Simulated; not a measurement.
**Run report: CoH$_{23}$C$_{40}$, geometry relaxation (part 3 of 3)**

The same run, continued: CoH$_{23}$C$_{40}$ (slab, 64 atoms in the cell); DFT PBEsol, scalar-relativistic, plane waves, PAW, PAW set soft_1, spin-polarised; cutoff 420 eV, 2×1×1 k-mesh, Gaussian smearing of 0.05 eV, collinear spins. The input holds or restrains some coordinates. It belongs to a series of runs on one base structure; here: end point B relaxed.

Output, continued:
```
  atom  61  H     -0.00003894     0.00008378    -0.00027809
  atom  62  H      0.00005082     0.00024310    -0.00076315
  atom  63  H      0.00011971     0.00057383    -0.00026980
  atom  64  Co     0.00024133    -0.00087484     0.00270960
  max |Σ_I F_I| component: 2.42e-4 eV/Å
--- Band table (eV) ---
  k-point 0 ↑: bands = ["-93.5974", "-57.1060", "-57.0437", "-56.9983", "-19.3161", "-18.7160", "-17.5161", "-17.0594", "-16.3300", "-15.0734", "-15.0345", "-14.7360", "-14.6871", "-14.6778", "-14.5546", "-14.0486", "-13.5901", "-13.5323", "-13.2745", "-13.1509", "-13.0541", "-12.7894", "-12.3259", "-12.1829", "-11.9356", "-11.2660", "-10.7344", "-10.7092", "-10.6881", "-10.5693", "-10.1049", "-10.0540", "-10.0088", "-9.8081", "-9.4290", "-9.3547", "-9.2417", "-9.0988", "-9.0192", "-8.8048",
      "-8.6682", "-8.3615", "-8.2098", "-8.0286", "-7.9838", "-7.7034", "-7.4841", "-5.9982", "-5.9059", "-5.7441", "-5.6389", "-5.4705", "-5.3746", "-5.1297", "-5.1232", "-5.0396", "-5.0270", "-4.9465", "-4.8266", "-4.6134", "-4.3566", "-4.2608", "-4.1790", "-4.0489", "-3.9596", "-3.9301", "-3.9091", "-3.7099", "-3.6662", "-3.4602", "-3.2874", "-3.1229", "-3.0458", "-2.7932", "-2.3942", "-2.3731", "-2.1110", "-2.0627", "-2.0150", "-1.8178",
      "-1.7628", "-1.6050", "-1.5732", "-1.3377", "-1.3070", "-1.2438", "-1.0858", "-0.9662", "-0.7961", "-0.6896", "-0.5848", "-0.5157", "-0.4248", "-0.2681", "0.2201", "0.3131", "0.6965", "1.3451", "1.6392", "1.8354", "1.8871", "2.6365", "3.8764", "4.5269", "4.7924", "4.8963", "4.9024", "5.1369", "5.5650", "5.6700", "5.7520", "5.8176", "5.8435", "6.0248", "6.1224", "6.2046", "6.3205", "6.4149", "6.6629", "6.7390",
      "6.8901", "6.9730", "7.0545", "7.2264", "7.3595", "7.4739", "7.4860", "7.5681", "7.6533", "7.7869", "8.2057", "8.2485", "8.3032", "8.3769", "8.3831", "8.4150", "8.6649", "8.6948", "8.8592", "8.9128", "9.0116", "9.0476", "9.0827", "9.1507", "9.2423", "9.4447", "9.4654", "9.5679", "9.6327", "9.7107", "9.7386", "9.7807", "9.7925", "9.8168", "9.8306", "9.8758", "9.9863", "10.0036", "10.0879", "10.1143",
      "10.1228", "10.1996", "10.2737", "10.3265", "10.3540"]
  k-point 1 ↑: bands = ["-93.5974", "-57.1060", "-57.0437", "-56.9983", "-18.1752", "-18.1675", "-17.5889", "-17.5739", "-16.3806", "-16.3787", "-15.9373", "-15.9135", "-15.2206", "-15.1955", "-13.9515", "-13.9429", "-13.6356", "-13.6334", "-13.5503", "-13.5408", "-12.5327", "-12.5301", "-12.4926", "-12.4310", "-12.0326", "-11.9714", "-11.1591", "-11.1176", "-9.9187", "-9.8938", "-9.5909", "-9.5483", "-9.2502", "-9.2384", "-8.5749", "-8.5626", "-8.4320", "-8.3094", "-7.4468", "-7.4363",
      "-7.3303", "-7.2417", "-7.0230", "-7.0215", "-7.0032", "-6.9994", "-6.9713", "-6.7877", "-6.4306", "-6.4279", "-6.3684", "-6.1765", "-5.4706", "-5.4583", "-5.3490", "-5.3426", "-5.2197", "-5.1261", "-4.8297", "-4.8247", "-4.6376", "-4.6335", "-4.3834", "-4.3022", "-3.9209", "-3.8808", "-3.7672", "-3.7139", "-3.5828", "-3.5659", "-3.3570", "-3.3562", "-3.1884", "-3.0553", "-2.9273", "-2.8737", "-2.8537", "-2.8092", "-2.7128", "-2.5680",
      "-2.2209", "-2.1877", "-2.1048", "-2.0527", "-1.8612", "-1.6844", "-1.5932", "-1.4250", "-1.1302", "-1.1144", "-0.7425", "-0.6994", "-0.5557", "-0.4355", "-0.4178", "-0.3854", "-0.2748", "-0.2143", "0.2090", "0.2921", "0.8783", "3.0052", "4.1778", "5.0313", "5.1587", "5.1626", "5.7131", "5.7479", "5.9238", "5.9807", "6.0137", "6.0140", "6.1983", "6.3191", "6.3498", "6.5591", "6.6276", "6.6384", "6.7110", "7.0375",
      "7.1635", "7.2153", "7.3574", "7.3939", "7.4255", "7.5340", "7.5464", "7.6762", "7.7073", "7.8886", "8.0444", "8.0728", "8.0795", "8.3148", "8.3355", "8.4128", "8.4654", "8.5292", "8.6086", "8.6566", "8.7010", "8.7953", "8.8436", "9.0874", "9.3103", "9.3689", "9.3745", "9.3857", "9.4064", "9.4299", "9.4502", "9.5063", "9.5136", "9.7353", "9.8034", "9.8807", "9.8863", "10.1733", "10.2337", "10.3068",
      "10.6027", "10.7312", "10.7624", "10.9561", "11.0359"]
  k-point 0 ↓: bands = ["-91.4507", "-55.1000", "-54.8763", "-54.8520", "-19.3138", "-18.7143", "-17.5119", "-17.0559", "-16.3262", "-15.0708", "-15.0301", "-14.7330", "-14.6836", "-14.6734", "-14.5525", "-14.0464", "-13.5850", "-13.5292", "-13.2703", "-13.1465", "-13.0503", "-12.7871", "-12.3229", "-12.1788", "-11.9295", "-11.2596", "-10.7271", "-10.7057", "-10.6852", "-10.5651", "-10.1001", "-10.0524", "-10.0057", "-9.8010", "-9.4256", "-9.3502", "-9.2401", "-9.0946", "-9.0143", "-8.7997",
      "-8.6639", "-8.3564", "-8.2064", "-8.0259", "-7.9771", "-7.7014", "-7.4770", "-5.9921", "-5.9033", "-5.7386", "-5.6361", "-5.4671", "-5.3692", "-5.1250", "-5.1197", "-5.0354", "-5.0198", "-4.9397", "-4.8208", "-4.6009", "-4.3550", "-4.2551", "-4.1763", "-4.0410", "-3.9505", "-3.9152", "-3.9047", "-3.7009", "-3.6638", "-3.4496", "-3.2737", "-3.1184", "-3.0374", "-2.7337", "-2.3841", "-2.3626", "-2.1051", "-2.0304", "-1.9870", "-1.7548",
      "-1.7456", "-1.5927", "-1.5534", "-1.2992", "-1.2447", "-1.2395", "-1.0835", "-0.7684", "-0.6901", "-0.5955", "-0.4446", "-0.3719", "1.2875", "1.3381", "1.3632", "1.4430", "1.6480", "1.8248", "1.8898", "2.0793", "2.2526", "2.9805", "3.8730", "4.5744", "4.8105", "4.8958", "4.9045", "5.0875", "5.6049", "5.6776", "5.7578", "5.8400", "5.8442", "6.0370", "6.1768", "6.2066", "6.2862", "6.3892", "6.6623", "6.7370",
      "6.9044", "6.9754", "7.0497", "7.2125", "7.3508", "7.4879", "7.4966", "7.5728", "7.6766", "7.8159", "8.2016", "8.2562", "8.3285", "8.3808", "8.3922", "8.4248", "8.6833", "8.6944", "8.8683", "8.9206", "9.0161", "9.0416", "9.0846", "9.1538", "9.2485", "9.4568", "9.4953", "9.5757", "9.6364", "9.7123", "9.7405", "9.7842", "9.7938", "9.8143", "9.8334", "9.8793", "9.9562", "9.9932", "10.0796", "10.1195",
      "10.1259", "10.1881", "10.2731", "10.3092", "10.3493"]
  k-point 1 ↓: bands = ["-91.4507", "-55.1000", "-54.8763", "-54.8520", "-18.1731", "-18.1648", "-17.5877", "-17.5717", "-16.3763", "-16.3745", "-15.9342", "-15.9095", "-15.2172", "-15.1911", "-13.9474", "-13.9381", "-13.6321", "-13.6297", "-13.5460", "-13.5361", "-12.5284", "-12.5233", "-12.4897", "-12.4274", "-12.0296", "-11.9668", "-11.1545", "-11.1118", "-9.9155", "-9.8902", "-9.5882", "-9.5449", "-9.2487", "-9.2363", "-8.5716", "-8.5567", "-8.4301", "-8.3056", "-7.4447", "-7.4324",
      "-7.3288", "-7.2340", "-7.0198", "-7.0178", "-6.9974", "-6.9956", "-6.9670", "-6.7829", "-6.4263", "-6.4227", "-6.3658", "-6.1684", "-5.4635", "-5.4538", "-5.3462", "-5.3364", "-5.2161", "-5.1188", "-4.8279", "-4.8179", "-4.6326", "-4.6280", "-4.3806", "-4.2915", "-3.9050", "-3.8774", "-3.7616", "-3.7067", "-3.5714", "-3.5589", "-3.3544", "-3.3327", "-3.1861", "-3.0454", "-2.9197", "-2.8569", "-2.8476", "-2.7985", "-2.7105", "-2.5230",
      "-2.2180", "-2.1725", "-2.0498", "-2.0458", "-1.8581", "-1.6634", "-1.5831", "-1.2243", "-1.1201", "-1.0416", "-0.5664", "-0.4777", "-0.4009", "-0.3568", "-0.3037", "-0.2241", "1.2719", "1.3384", "1.5682", "2.0322", "2.2420", "3.3772", "4.2143", "5.1455", "5.1603", "5.1758", "5.7258", "5.7486", "5.9283", "5.9851", "6.0148", "6.0149", "6.2060", "6.2802", "6.3090", "6.5681", "6.5976", "6.6351", "6.7060", "7.0614",
      "7.1430", "7.2188", "7.3292", "7.3644", "7.4226", "7.5380", "7.5517", "7.6258", "7.6534", "7.8804", "8.0418", "8.0548", "8.0741", "8.3147", "8.3281", "8.4159", "8.4675", "8.4989", "8.5719", "8.6347", "8.6610", "8.7948", "8.8222", "9.0977", "9.3077", "9.3711", "9.3785", "9.3882", "9.4021", "9.4368", "9.4654", "9.4803", "9.5463", "9.7456", "9.7940", "9.8592", "9.8795", "10.1931", "10.2383", "10.3366",
      "10.5933", "10.7428", "10.7701", "10.9882", "11.0274"]
--- Relaxed structure (17 steps of the walk, 16 accepted, 0 SCFs on fresh bases) ---
  F+E_penalty+E_count = -15288.98470222 eV   max|allowed force component| = 6.484e-3 eV/Å
  atoms:
    - { symbol: H, position: [0.4277868799999999, 0.0, 0.05514028] }
    - { symbol: H, position: [0.07221316, 0.0, 0.05514028] }
    - { symbol: H, position: [0.9277869199999998, 0.0, 0.05514028] }
    - { symbol: H, position: [0.5722132, 0.0, 0.05514028] }
    - { symbol: H, position: [0.4277868799999999, 0.25, 0.05514028] }
[...]
    - { symbol: H, position: [0.07221316, 0.25, 0.05514028] }
    - { symbol: H, position: [0.9277869199999998, 0.25, 0.05514028] }
    - { symbol: H, position: [0.5722132, 0.25, 0.05514028] }
    - { symbol: H, position: [0.4277868799999999, 0.49999999000000006, 0.05514028] }
    - { symbol: H, position: [0.07221316, 0.49999999000000006, 0.05514028] }
    - { symbol: H, position: [0.9277869199999998, 0.49999999000000006, 0.05514028] }
    - { symbol: H, position: [0.5722132, 0.49999999000000006, 0.05514028] }
    - { symbol: H, position: [0.4277868799999999, 0.7499999900000001, 0.05514028] }
    - { symbol: H, position: [0.07221316, 0.7499999900000001, 0.05514028] }
    - { symbol: H, position: [0.9277869199999998, 0.7499999900000001, 0.05514028] }
    - { symbol: H, position: [0.5722132, 0.7499999900000001, 0.05514028] }
    - { symbol: C, position: [0.25000002, 0.0, 0.09013782] }
    - { symbol: C, position: [0.75000006, 0.0, 0.09013782] }
    - { symbol: C, position: [0.25000002, 0.25, 0.09013782] }
    - { symbol: C, position: [0.75000006, 0.25, 0.09013782] }
    - { symbol: C, position: [0.25000002, 0.49999999000000006, 0.09013782] }
    - { symbol: C, position: [0.75000006, 0.49999999000000006, 0.09013782] }
    - { symbol: C, position: [0.25000002, 0.7499999900000001, 0.09013782] }
    - { symbol: C, position: [0.75000006, 0.7499999900000001, 0.09013782] }
    - { symbol: C, position: [0.25000002, 0.125, 0.13935053] }
    - { symbol: C, position: [0.75000006, 0.125, 0.13935053] }
    - { symbol: C, position: [0.25000002, 0.37499999, 0.13935053] }
    - { symbol: C, position: [0.75000006, 0.37499999, 0.13935053] }
    - { symbol: C, position: [0.25000002, 0.62499999, 0.13935053] }
    - { symbol: C, position: [0.75000006, 0.62499999, 0.13935053] }
    - { symbol: C, position: [0.25000002, 0.8749999900000001, 0.13935053] }
    - { symbol: C, position: [0.75000006, 0.8749999900000001, 0.13935053] }
    - { symbol: C, position: [0.0007462350412373265, 0.12516933662212576, 0.18460821230873814] }
    - { symbol: C, position: [0.49940090152782834, 0.12512560808704803, 0.18464182246537714] }
    - { symbol: C, position: [-0.00014969479979280186, 0.37503109882697916, 0.19202630752578223] }
    - { symbol: C, position: [0.5001439722320596, 0.37500657027668877, 0.19203404364398838] }
    - { symbol: C, position: [1.1348296193222776e-5, 0.6249913783237138, 0.18457103661741867] }
    - { symbol: C, position: [0.5000531327402943, 0.6249622620600435, 0.18456148513786955] }
    - { symbol: C, position: [0.00034056157053522477, 0.8750422697972708, 0.19227196395883417] }
    - { symbol: C, position: [0.4999207844947949, 0.8749995601565737, 0.19224410972966036] }
    - { symbol: C, position: [6.64675266167704e-5, 0.008085278092069628, 0.23803457046937673] }
    - { symbol: C, position: [0.4996597724646321, 0.007958587479258298, 0.23808298882438317] }
    - { symbol: C, position: [-2.692548152141112e-5, 0.2417805201587265, 0.23790970728770666] }
    - { symbol: C, position: [0.4999695422286066, 0.24174393500027486, 0.23794313263327413] }
    - { symbol: C, position: [-7.847752997808232e-5, 0.5083338383736083, 0.23790944251880045] }
    - { symbol: C, position: [0.5001317871333353, 0.508314512055733, 0.23790654902926672] }
    - { symbol: C, position: [-0.00015160476471241672, 0.7415898189538642, 0.23799291272244974] }
    - { symbol: C, position: [0.5000327333818726, 0.7415402718051705, 0.23797205710776104] }
    - { symbol: C, position: [0.24987481523275093, 0.043906240889793634, 0.28312087630597205] }
    - { symbol: C, position: [0.7502903326725343, 0.04470439834002412, 0.2818949358574115] }
    - { symbol: C, position: [0.24987582939851544, 0.20710491306614048, 0.28250726067818965] }
    - { symbol: C, position: [0.750028657549992, 0.20539448354228498, 0.2822887129002755] }
    - { symbol: C, position: [0.25004482276973755, 0.5440533264927409, 0.2823356332449774] }
    - { symbol: C, position: [0.7500222490032494, 0.5444055783404363, 0.2824350828270942] }
    - { symbol: C, position: [0.24999775376905722, 0.7050783411276061, 0.28219562584673635] }
    - { symbol: C, position: [0.7499728465367757, 0.7056103443978561, 0.2824890636608236] }
    - { symbol: H, position: [0.7507108434043713, 0.0027134952016688433, 0.3384458001986023] }
    - { symbol: H, position: [0.24985443542754643, 0.2513332128026942, 0.33815764572307927] }
    - { symbol: H, position: [0.7500263293943573, 0.2467192870557994, 0.3386220847687451] }
    - { symbol: H, position: [0.2500487270965673, 0.5018630587322973, 0.338465331666667] }
    - { symbol: H, position: [0.7500205906353528, 0.5019668355312513, 0.3385153140192453] }
    - { symbol: H, position: [0.24955792948266506, 0.7487211291318381, 0.33849781879682755] }
    - { symbol: H, position: [0.749827513882904, 0.7488070805999817, 0.3384770701267536] }
    - { symbol: Co, position: [0.25553042710250956, 0.9749701971792372, 0.3796543295845113] }
```

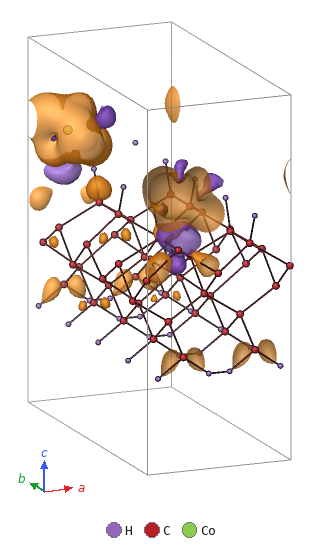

Isosurfaces of the magnetisation density (up minus down) at +0.008 (orange) and −0.008 e/Å³ (purple), seen slightly off an axis. Sticks mark near contacts. The largest spin moments sit on Co: +1.7 μB in one cell of 64 atoms: a single local moment. The cell of the calculation (64 atoms) carries 2.0 μB net. In a PAW calculation such maps are meaningful between the atoms, not at the nuclei.

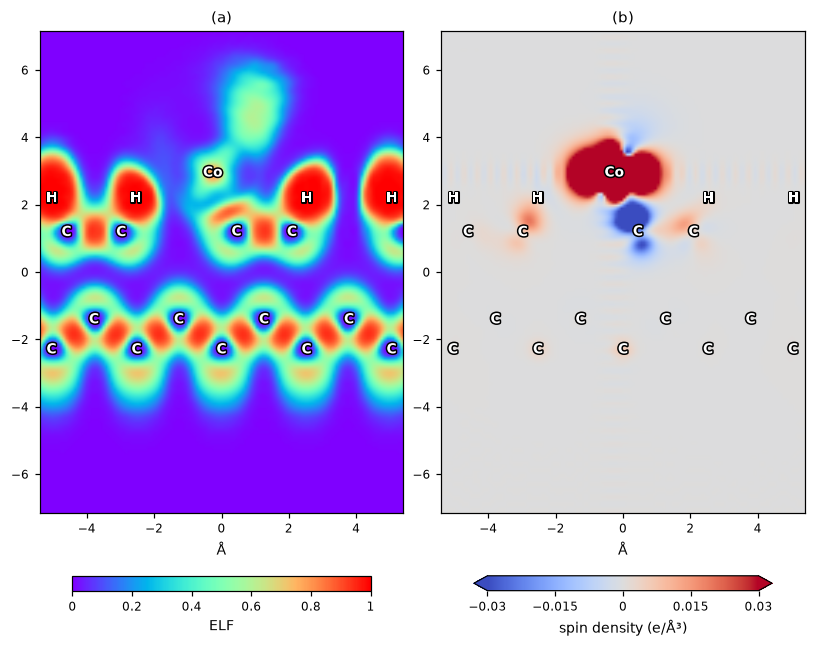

(a) ELF; (b) magnetisation density (up minus down) on the (100) plane of the calculation cell, a cut from vacuum to vacuum. Atoms in the plane: C, H and Co. Co–C (1.88 Å): the ELF is about 0.50 at the midpoint. C–C (1.55 Å): the ELF peaks at about 0.95 between the atoms (a covalent bond). C–C (1.65 Å): the ELF peaks at about 0.95 between the atoms (localised, shared-pair bonding). The strong features right at Co lie inside the PAW spheres (semicore, d or f shells) and say nothing about bonding. The largest spin moments sit on Co: +1.7 μB in one cell of 64 atoms: a single local moment. The cell of the calculation (64 atoms) carries 2.0 μB net.

Results in brief:

```json
{"quantity": "outcome", "value": "converged under the restraints of the input"}
{"quantity": "electrons treated", "value": "200"}
{"quantity": "free energy", "value": "−15288.9847 eV"}
{"quantity": "Fermi energy", "value": "1.965 eV"}
{"quantity": "net moment of the cell", "value": "1.99 μB"}
{"quantity": "integrated absolute moment", "value": "2.24 μB"}
{"quantity": "final volume", "value": "924.54 Å³"}
{"quantity": "largest force (length of the vector) at the end, held atoms and coordinates included", "value": "8.982 eV/Å"}
{"quantity": "wall time", "value": "5.5 min (CPU time 21 min)"}
{"quantity": "peak memory", "value": "2.8 GiB"}
```

The electronic state found may not be the lowest one. Warnings of the run: the PAW datasets were made with another functional; the exchange-correlation potential is rough where the density is thin. The k-point mesh may be coarse for a cell of this size, so the results may not be converged.

Hardware used: 4 threads of Arm Neoverse V2. The host was shared, and the program was a development build.
